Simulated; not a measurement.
Molecular dynamics of BH$_{4}$SCl (part 1 of 3)

- system: BH$_{4}$SCl
- method: RKS BLYP/def2-SVP

It belongs to a series of runs on one base structure; here: dynamics from the highest image of the converged band. Figures and captions count atoms from 1; the log counts them from 0 in places.

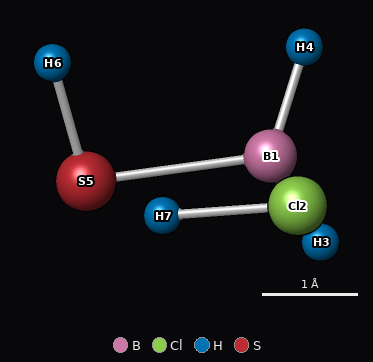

The input geometry (ball-and-stick view, seen at an oblique angle; atoms are numbered from 1 in the order of the input). Bond lengths as drawn: B–H 1.20 to 1.21 Å, B–S 1.96 Å, Cl–H 1.52 Å and H–S 1.37 Å.

**The input**
```yaml
crystal:
  periodic: [false, false, false]
  atoms:
    - { symbol: B, position_ang: [0.129957, -0.355519, -0.051022] }
    - { symbol: Cl, position_ang: [-0.196807, 0.173244, 2.03928] }
    - { symbol: H, position_ang: [1.224948, 0.08944, -0.287784] }
    - { symbol: H, position_ang: [-0.866004, -0.00431, -0.63118] }
    - { symbol: S, position_ang: [0.246125, -2.280698, 0.31277] }
    - { symbol: H, position_ang: [-1.086364, -2.569418, 0.244333] }
    - { symbol: H, position_ang: [0.030346, -1.30164, 1.747003] }
basis:
  gaussian: { orbitals: def2-SVP }
hamiltonian:
  xc: blyp
md:
  timestep: 0.5
  n_steps: 200
  ensemble: nve
  temperature: 300.0
  initial_velocities: maxwell_boltzmann
  seed: 9578
```

Run on 2 threads of Arm Neoverse V1, 24 GiB of memory available, shared host.

Command:
```bash
dft run input.yaml --threads 2 --pin off --max-ram 3072MiB --backend cpu --events-out ev --progress --plain --runs-dir out
```

**The program's output**
```
Engine: dft, aarch64-unknown-linux-gnu
Functional definition: BLYP
  parameter beta = 0.0042
  parameter a = 0.04918
  parameter b = 0.132
  parameter c = 0.2533
  parameter d = 0.349
  exchange = b88_x(beta = beta)
  correlation = lyp_c(a = a, b = b, c = c, d = d)
786 factors; their error is unknown
mean field evaluation 1: about -24088.0811 eV, gradient 2.5e1 eV
mean field evaluation 2: about -24086.2416 eV, gradient 3.4e1 eV
mean field evaluation 4: about -24090.5521 eV, gradient 1.7e0 eV
mean field evaluation 8: about -24090.5600 eV, gradient 3.5e-2 eV
mean field evaluation 16: about -24090.5225 eV, gradient 4.1e-5 eV
mean field -24090.52250428 eV, -885.3103728896 hartree, gradient 4.1e-5 eV, S^2 0.000000; 0 other end points of the search recorded, 0 dependent functions left out
the calculation of the forces begins
reference -24090.52278346 eV, -885.3103831494 hartree; 21, 21 occupied and 49, 49 virtual orbitals, 786 factors
md step     0: t =     0.00 fs  T =   300.0 K  F+E_penalty+E_count = -24090.52250428 eV  E_kin = 0.193890 eV  conserved = -24090.32861428 eV  (25 SCF iters)
these checks for a lower state are left out or cut short: starts, cluster_reference, orbital_swaps, neighbouring_geometries, increment
786 factors; their error is unknown
mean field -24090.52023788 eV, -885.3102896009 hartree, gradient 2.6e-5 eV, S^2 0.000000; 0 other end points of the search recorded, 0 dependent functions left out
the calculation of the forces begins
reference -24090.52051717 eV, -885.3102998647 hartree; 21, 21 occupied and 49, 49 virtual orbitals, 786 factors
md step     1: t =     0.50 fs  T =   296.5 K  F+E_penalty+E_count = -24090.52023788 eV  E_kin = 0.191657 eV  conserved = -24090.32858094 eV  (27 SCF iters)
[... from here on the SCF iterations and repeated set-up lines of each step are left out, up to the last step ...]
md step     2: t =     1.00 fs  T =   286.4 K  F+E_penalty+E_count = -24090.51360870 eV  E_kin = 0.185104 eV  conserved = -24090.32850471 eV  (27 SCF iters)
md step     3: t =     1.50 fs  T =   271.4 K  F+E_penalty+E_count = -24090.50379095 eV  E_kin = 0.175391 eV  conserved = -24090.32839953 eV  (27 SCF iters)
md step     4: t =     2.00 fs  T =   254.0 K  F+E_penalty+E_count = -24090.49241717 eV  E_kin = 0.164131 eV  conserved = -24090.32828609 eV  (27 SCF iters)
md step     5: t =     2.50 fs  T =   236.8 K  F+E_penalty+E_count = -24090.48125465 eV  E_kin = 0.153068 eV  conserved = -24090.32818637 eV  (27 SCF iters)
md step     6: t =     3.00 fs  T =   222.4 K  F+E_penalty+E_count = -24090.47185577 eV  E_kin = 0.143737 eV  conserved = -24090.32811904 eV  (27 SCF iters)
md step     7: t =     3.50 fs  T =   212.2 K  F+E_penalty+E_count = -24090.46526805 eV  E_kin = 0.137174 eV  conserved = -24090.32809411 eV  (27 SCF iters)
md step     8: t =     4.00 fs  T =   207.0 K  F+E_penalty+E_count = -24090.46188071 eV  E_kin = 0.133771 eV  conserved = -24090.32810972 eV  (27 SCF iters)
md step     9: t =     4.50 fs  T =   206.2 K  F+E_penalty+E_count = -24090.46144544 eV  E_kin = 0.133290 eV  conserved = -24090.32815504 eV  (27 SCF iters)
md step    10: t =     5.00 fs  T =   208.9 K  F+E_penalty+E_count = -24090.46324596 eV  E_kin = 0.135033 eV  conserved = -24090.32821338 eV  (27 SCF iters)
md step    11: t =     5.50 fs  T =   213.7 K  F+E_penalty+E_count = -24090.46635870 eV  E_kin = 0.138091 eV  conserved = -24090.32826753 eV  (27 SCF iters)
md step    12: t =     6.00 fs  T =   219.1 K  F+E_penalty+E_count = -24090.46992776 eV  E_kin = 0.141624 eV  conserved = -24090.32830346 eV  (27 SCF iters)
md step    13: t =     6.50 fs  T =   224.5 K  F+E_penalty+E_count = -24090.47339270 eV  E_kin = 0.145081 eV  conserved = -24090.32831217 eV  (27 SCF iters)
md step    14: t =     7.00 fs  T =   229.5 K  F+E_penalty+E_count = -24090.47663490 eV  E_kin = 0.148344 eV  conserved = -24090.32829101 eV  (27 SCF iters)
md step    15: t =     7.50 fs  T =   234.8 K  F+E_penalty+E_count = -24090.48002533 eV  E_kin = 0.151782 eV  conserved = -24090.32824356 eV  (27 SCF iters)
md step    16: t =     8.00 fs  T =   241.7 K  F+E_penalty+E_count = -24090.48436956 eV  E_kin = 0.156189 eV  conserved = -24090.32818029 eV  (27 SCF iters)
md step    17: t =     8.50 fs  T =   251.6 K  F+E_penalty+E_count = -24090.49074565 eV  E_kin = 0.162629 eV  conserved = -24090.32811709 eV  (27 SCF iters)
md step    18: t =     9.00 fs  T =   266.4 K  F+E_penalty+E_count = -24090.50024743 eV  E_kin = 0.172173 eV  conserved = -24090.32807467 eV  (26 SCF iters)
md step    19: t =     9.50 fs  T =   287.2 K  F+E_penalty+E_count = -24090.51366295 eV  E_kin = 0.185589 eV  conserved = -24090.32807397 eV  (27 SCF iters)
md step    20: t =    10.00 fs  T =   314.1 K  F+E_penalty+E_count = -24090.53115771 eV  E_kin = 0.203029 eV  conserved = -24090.32812891 eV  (27 SCF iters)
md step    21: t =    10.50 fs  T =   346.3 K  F+E_penalty+E_count = -24090.55206359 eV  E_kin = 0.223822 eV  conserved = -24090.32824128 eV  (27 SCF iters)
md step    22: t =    11.00 fs  T =   381.4 K  F+E_penalty+E_count = -24090.57486711 eV  E_kin = 0.246472 eV  conserved = -24090.32839488 eV  (27 SCF iters)
md step    23: t =    11.50 fs  T =   416.1 K  F+E_penalty+E_count = -24090.59746352 eV  E_kin = 0.268907 eV  conserved = -24090.32855685 eV  (27 SCF iters)
md step    24: t =    12.00 fs  T =   447.1 K  F+E_penalty+E_count = -24090.61766224 eV  E_kin = 0.288979 eV  conserved = -24090.32868340 eV  (27 SCF iters)
md step    25: t =    12.50 fs  T =   472.1 K  F+E_penalty+E_count = -24090.63384606 eV  E_kin = 0.305114 eV  conserved = -24090.32873172 eV  (27 SCF iters)
md step    26: t =    13.00 fs  T =   490.4 K  F+E_penalty+E_count = -24090.64560152 eV  E_kin = 0.316926 eV  conserved = -24090.32867550 eV  (27 SCF iters)
md step    27: t =    13.50 fs  T =   503.7 K  F+E_penalty+E_count = -24090.65408503 eV  E_kin = 0.325565 eV  conserved = -24090.32851996 eV  (27 SCF iters)
md step    28: t =    14.00 fs  T =   516.2 K  F+E_penalty+E_count = -24090.66190591 eV  E_kin = 0.333596 eV  conserved = -24090.32830985 eV  (27 SCF iters)
md step    29: t =    14.50 fs  T =   532.7 K  F+E_penalty+E_count = -24090.67243132 eV  E_kin = 0.344313 eV  conserved = -24090.32811827 eV  (27 SCF iters)
md step    30: t =    15.00 fs  T =   558.0 K  F+E_penalty+E_count = -24090.68867506 eV  E_kin = 0.360654 eV  conserved = -24090.32802077 eV  (27 SCF iters)
md step    31: t =    15.50 fs  T =   594.3 K  F+E_penalty+E_count = -24090.71217514 eV  E_kin = 0.384115 eV  conserved = -24090.32806040 eV  (27 SCF iters)
md step    32: t =    16.00 fs  T =   640.8 K  F+E_penalty+E_count = -24090.74235471 eV  E_kin = 0.414125 eV  conserved = -24090.32822933 eV  (27 SCF iters)
md step    33: t =    16.50 fs  T =   693.4 K  F+E_penalty+E_count = -24090.77664512 eV  E_kin = 0.448170 eV  conserved = -24090.32847463 eV  (27 SCF iters)
md step    34: t =    17.00 fs  T =   746.6 K  F+E_penalty+E_count = -24090.81127999 eV  E_kin = 0.482555 eV  conserved = -24090.32872496 eV  (27 SCF iters)
md step    35: t =    17.50 fs  T =   794.4 K  F+E_penalty+E_count = -24090.84237199 eV  E_kin = 0.513452 eV  conserved = -24090.32892030 eV  (27 SCF iters)
md step    36: t =    18.00 fs  T =   832.1 K  F+E_penalty+E_count = -24090.86684329 eV  E_kin = 0.537816 eV  conserved = -24090.32902721 eV  (27 SCF iters)
md step    37: t =    18.50 fs  T =   857.1 K  F+E_penalty+E_count = -24090.88296305 eV  E_kin = 0.553923 eV  conserved = -24090.32904016 eV  (27 SCF iters)
md step    38: t =    19.00 fs  T =   868.8 K  F+E_penalty+E_count = -24090.89046418 eV  E_kin = 0.561491 eV  conserved = -24090.32897271 eV  (25 SCF iters)
md step    39: t =    19.50 fs  T =   868.8 K  F+E_penalty+E_count = -24090.89035792 eV  E_kin = 0.561511 eV  conserved = -24090.32884702 eV  (25 SCF iters)
md step    40: t =    20.00 fs  T =   860.1 K  F+E_penalty+E_count = -24090.88460019 eV  E_kin = 0.555913 eV  conserved = -24090.32868708 eV  (25 SCF iters)
md step    41: t =    20.50 fs  T =   846.7 K  F+E_penalty+E_count = -24090.87572268 eV  E_kin = 0.547209 eV  conserved = -24090.32851394 eV  (25 SCF iters)
md step    42: t =    21.00 fs  T =   832.7 K  F+E_penalty+E_count = -24090.86649087 eV  E_kin = 0.538144 eV  conserved = -24090.32834643 eV  (25 SCF iters)
md step    43: t =    21.50 fs  T =   822.2 K  F+E_penalty+E_count = -24090.85959281 eV  E_kin = 0.531390 eV  conserved = -24090.32820248 eV  (25 SCF iters)
md step    44: t =    22.00 fs  T =   818.9 K  F+E_penalty+E_count = -24090.85734139 eV  E_kin = 0.529241 eV  conserved = -24090.32810059 eV  (25 SCF iters)
md step    45: t =    22.50 fs  T =   825.2 K  F+E_penalty+E_count = -24090.86137258 eV  E_kin = 0.533313 eV  conserved = -24090.32805945 eV  (24 SCF iters)
md step    46: t =    23.00 fs  T =   842.1 K  F+E_penalty+E_count = -24090.87234874 eV  E_kin = 0.544254 eV  conserved = -24090.32809499 eV  (25 SCF iters)
md step    47: t =    23.50 fs  T =   868.8 K  F+E_penalty+E_count = -24090.88971407 eV  E_kin = 0.561499 eV  conserved = -24090.32821509 eV  (25 SCF iters)
md step    48: t =    24.00 fs  T =   902.3 K  F+E_penalty+E_count = -24090.91158473 eV  E_kin = 0.583172 eV  conserved = -24090.32841299 eV  (25 SCF iters)
md step    49: t =    24.50 fs  T =   938.0 K  F+E_penalty+E_count = -24090.93486983 eV  E_kin = 0.606208 eV  conserved = -24090.32866229 eV  (25 SCF iters)
md step    50: t =    25.00 fs  T =   969.8 K  F+E_penalty+E_count = -24090.95569778 eV  E_kin = 0.626782 eV  conserved = -24090.32891560 eV  (25 SCF iters)
md step    51: t =    25.50 fs  T =   991.9 K  F+E_penalty+E_count = -24090.97016347 eV  E_kin = 0.641055 eV  conserved = -24090.32910891 eV  (25 SCF iters)
md step    52: t =    26.00 fs  T =   999.7 K  F+E_penalty+E_count = -24090.97531280 eV  E_kin = 0.646137 eV  conserved = -24090.32917625 eV  (25 SCF iters)
md step    53: t =    26.50 fs  T =   991.9 K  F+E_penalty+E_count = -24090.97013606 eV  E_kin = 0.641062 eV  conserved = -24090.32907418 eV  (24 SCF iters)
md step    54: t =    27.00 fs  T =   970.7 K  F+E_penalty+E_count = -24090.95620045 eV  E_kin = 0.627391 eV  conserved = -24090.32880952 eV  (24 SCF iters)
md step    55: t =    27.50 fs  T =   942.4 K  F+E_penalty+E_count = -24090.93751276 eV  E_kin = 0.609057 eV  conserved = -24090.32845570 eV  (24 SCF iters)
md step    56: t =    28.00 fs  T =   914.8 K  F+E_penalty+E_count = -24090.91939531 eV  E_kin = 0.591257 eV  conserved = -24090.32813822 eV  (24 SCF iters)
md step    57: t =    28.50 fs  T =   895.3 K  F+E_penalty+E_count = -24090.90662222 eV  E_kin = 0.578641 eV  conserved = -24090.32798081 eV  (24 SCF iters)
md step    58: t =    29.00 fs  T =   887.4 K  F+E_penalty+E_count = -24090.90159148 eV  E_kin = 0.573548 eV  conserved = -24090.32804342 eV  (24 SCF iters)
md step    59: t =    29.50 fs  T =   889.9 K  F+E_penalty+E_count = -24090.90343881 eV  E_kin = 0.575147 eV  conserved = -24090.32829149 eV  (25 SCF iters)
md step    60: t =    30.00 fs  T =   897.3 K  F+E_penalty+E_count = -24090.90853180 eV  E_kin = 0.579912 eV  conserved = -24090.32861947 eV  (24 SCF iters)
md step    61: t =    30.50 fs  T =   902.2 K  F+E_penalty+E_count = -24090.91200484 eV  E_kin = 0.583095 eV  conserved = -24090.32891017 eV  (25 SCF iters)
md step    62: t =    31.00 fs  T =   898.1 K  F+E_penalty+E_count = -24090.90949811 eV  E_kin = 0.580413 eV  conserved = -24090.32908504 eV  (25 SCF iters)
md step    63: t =    31.50 fs  T =   880.8 K  F+E_penalty+E_count = -24090.89836394 eV  E_kin = 0.569243 eV  conserved = -24090.32912058 eV  (25 SCF iters)
md step    64: t =    32.00 fs  T =   849.5 K  F+E_penalty+E_count = -24090.87806950 eV  E_kin = 0.549034 eV  conserved = -24090.32903596 eV  (25 SCF iters)
md step    65: t =    32.50 fs  T =   806.2 K  F+E_penalty+E_count = -24090.84994823 eV  E_kin = 0.521078 eV  conserved = -24090.32886989 eV  (25 SCF iters)
md step    66: t =    33.00 fs  T =   755.0 K  F+E_penalty+E_count = -24090.81662451 eV  E_kin = 0.487961 eV  conserved = -24090.32866363 eV  (25 SCF iters)
md step    67: t =    33.50 fs  T =   700.8 K  F+E_penalty+E_count = -24090.78138338 eV  E_kin = 0.452932 eV  conserved = -24090.32845106 eV  (24 SCF iters)
md step    68: t =    34.00 fs  T =   648.9 K  F+E_penalty+E_count = -24090.74763616 eV  E_kin = 0.419380 eV  conserved = -24090.32825615 eV  (25 SCF iters)
md step    69: t =    34.50 fs  T =   604.1 K  F+E_penalty+E_count = -24090.71852270 eV  E_kin = 0.390427 eV  conserved = -24090.32809614 eV  (25 SCF iters)
md step    70: t =    35.00 fs  T =   570.4 K  F+E_penalty+E_count = -24090.69662003 eV  E_kin = 0.368636 eV  conserved = -24090.32798430 eV  (25 SCF iters)
md step    71: t =    35.50 fs  T =   550.5 K  F+E_penalty+E_count = -24090.68371446 eV  E_kin = 0.355782 eV  conserved = -24090.32793269 eV  (24 SCF iters)
md step    72: t =    36.00 fs  T =   545.6 K  F+E_penalty+E_count = -24090.68060385 eV  E_kin = 0.352652 eV  conserved = -24090.32795204 eV  (25 SCF iters)
md step    73: t =    36.50 fs  T =   555.3 K  F+E_penalty+E_count = -24090.68693259 eV  E_kin = 0.358883 eV  conserved = -24090.32804945 eV  (25 SCF iters)
md step    74: t =    37.00 fs  T =   576.9 K  F+E_penalty+E_count = -24090.70109746 eV  E_kin = 0.372874 eV  conserved = -24090.32822371 eV  (25 SCF iters)
md step    75: t =    37.50 fs  T =   606.3 K  F+E_penalty+E_count = -24090.72029387 eV  E_kin = 0.391834 eV  conserved = -24090.32845983 eV  (24 SCF iters)
md step    76: t =    38.00 fs  T =   637.6 K  F+E_penalty+E_count = -24090.74078395 eV  E_kin = 0.412060 eV  conserved = -24090.32872419 eV  (25 SCF iters)
md step    77: t =    38.50 fs  T =   664.5 K  F+E_penalty+E_count = -24090.75845428 eV  E_kin = 0.429491 eV  conserved = -24090.32896302 eV  (27 SCF iters)
md step    78: t =    39.00 fs  T =   681.7 K  F+E_penalty+E_count = -24090.76967421 eV  E_kin = 0.440566 eV  conserved = -24090.32910787 eV  (27 SCF iters)
md step    79: t =    39.50 fs  T =   685.8 K  F+E_penalty+E_count = -24090.77235471 eV  E_kin = 0.443262 eV  conserved = -24090.32909246 eV  (26 SCF iters)
md step    80: t =    40.00 fs  T =   677.8 K  F+E_penalty+E_count = -24090.76693500 eV  E_kin = 0.438053 eV  conserved = -24090.32888248 eV  (27 SCF iters)
md step    81: t =    40.50 fs  T =   662.8 K  F+E_penalty+E_count = -24090.75684586 eV  E_kin = 0.428338 eV  conserved = -24090.32850829 eV  (27 SCF iters)
md step    82: t =    41.00 fs  T =   649.7 K  F+E_penalty+E_count = -24090.74797168 eV  E_kin = 0.419892 eV  conserved = -24090.32808006 eV  (27 SCF iters)
md step    83: t =    41.50 fs  T =   648.6 K  F+E_penalty+E_count = -24090.74693457 eV  E_kin = 0.419178 eV  conserved = -24090.32775702 eV  (27 SCF iters)
md step    84: t =    42.00 fs  T =   666.9 K  F+E_penalty+E_count = -24090.75868309 eV  E_kin = 0.431009 eV  conserved = -24090.32767369 eV  (27 SCF iters)
md step    85: t =    42.50 fs  T =   706.5 K  F+E_penalty+E_count = -24090.78448168 eV  E_kin = 0.456617 eV  conserved = -24090.32786474 eV  (27 SCF iters)
md step    86: t =    43.00 fs  T =   763.0 K  F+E_penalty+E_count = -24090.82138354 eV  E_kin = 0.493137 eV  conserved = -24090.32824689 eV  (26 SCF iters)
md step    87: t =    43.50 fs  T =   827.4 K  F+E_penalty+E_count = -24090.86345070 eV  E_kin = 0.534778 eV  conserved = -24090.32867227 eV  (27 SCF iters)
md step    88: t =    44.00 fs  T =   889.6 K  F+E_penalty+E_count = -24090.90397106 eV  E_kin = 0.574965 eV  conserved = -24090.32900603 eV  (27 SCF iters)
md step    89: t =    44.50 fs  T =   941.3 K  F+E_penalty+E_count = -24090.93752676 eV  E_kin = 0.608348 eV  conserved = -24090.32917848 eV  (27 SCF iters)
md step    90: t =    45.00 fs  T =   977.8 K  F+E_penalty+E_count = -24090.96113417 eV  E_kin = 0.631947 eV  conserved = -24090.32918752 eV  (27 SCF iters)
md step    91: t =    45.50 fs  T =   998.4 K  F+E_penalty+E_count = -24090.97435877 eV  E_kin = 0.645285 eV  conserved = -24090.32907377 eV  (24 SCF iters)
md step    92: t =    46.00 fs  T =  1005.5 K  F+E_penalty+E_count = -24090.97875150 eV  E_kin = 0.649861 eV  conserved = -24090.32889058 eV  (25 SCF iters)
md step    93: t =    46.50 fs  T =  1003.2 K  F+E_penalty+E_count = -24090.97704387 eV  E_kin = 0.648358 eV  conserved = -24090.32868555 eV  (25 SCF iters)
md step    94: t =    47.00 fs  T =   996.3 K  F+E_penalty+E_count = -24090.97239800 eV  E_kin = 0.643905 eV  conserved = -24090.32849326 eV  (25 SCF iters)
md step    95: t =    47.50 fs  T =   989.5 K  F+E_penalty+E_count = -24090.96783492 eV  E_kin = 0.639499 eV  conserved = -24090.32833637 eV  (25 SCF iters)
md step    96: t =    48.00 fs  T =   986.6 K  F+E_penalty+E_count = -24090.96584381 eV  E_kin = 0.637614 eV  conserved = -24090.32822961 eV  (25 SCF iters)
md step    97: t =    48.50 fs  T =   990.2 K  F+E_penalty+E_count = -24090.96812296 eV  E_kin = 0.639940 eV  conserved = -24090.32818256 eV  (25 SCF iters)
md step    98: t =    49.00 fs  T =  1001.4 K  F+E_penalty+E_count = -24090.97540566 eV  E_kin = 0.647203 eV  conserved = -24090.32820267 eV  (25 SCF iters)
md step    99: t =    49.50 fs  T =  1019.7 K  F+E_penalty+E_count = -24090.98734205 eV  E_kin = 0.659049 eV  conserved = -24090.32829342 eV  (26 SCF iters)
md step   100: t =    50.00 fs  T =  1042.9 K  F+E_penalty+E_count = -24091.00245213 eV  E_kin = 0.674000 eV  conserved = -24090.32845236 eV  (25 SCF iters)
md step   101: t =    50.50 fs  T =  1066.9 K  F+E_penalty+E_count = -24091.01819007 eV  E_kin = 0.689524 eV  conserved = -24090.32866600 eV  (25 SCF iters)
md step   102: t =    51.00 fs  T =  1086.6 K  F+E_penalty+E_count = -24091.03118758 eV  E_kin = 0.702282 eV  conserved = -24090.32890550 eV  (25 SCF iters)
md step   103: t =    51.50 fs  T =  1096.4 K  F+E_penalty+E_count = -24091.03773912 eV  E_kin = 0.708615 eV  conserved = -24090.32912381 eV  (27 SCF iters)
md step   104: t =    52.00 fs  T =  1091.3 K  F+E_penalty+E_count = -24091.03455783 eV  E_kin = 0.705299 eV  conserved = -24090.32925877 eV  (26 SCF iters)
md step   105: t =    52.50 fs  T =  1068.4 K  F+E_penalty+E_count = -24091.01973857 eV  E_kin = 0.690491 eV  conserved = -24090.32924714 eV  (27 SCF iters)
md step   106: t =    53.00 fs  T =  1028.4 K  F+E_penalty+E_count = -24090.99370734 eV  E_kin = 0.664658 eV  conserved = -24090.32904939 eV  (27 SCF iters)
md step   107: t =    53.50 fs  T =   976.5 K  F+E_penalty+E_count = -24090.95976355 eV  E_kin = 0.631082 eV  conserved = -24090.32868198 eV  (27 SCF iters)
```

Cost: the BLYP/def2-SVP dynamics run behind this (7 atoms in its input) took 2.9 min of wall time on 2 threads of Arm Neoverse V1. The machine was shared, so the time is rough. The program was a development build.
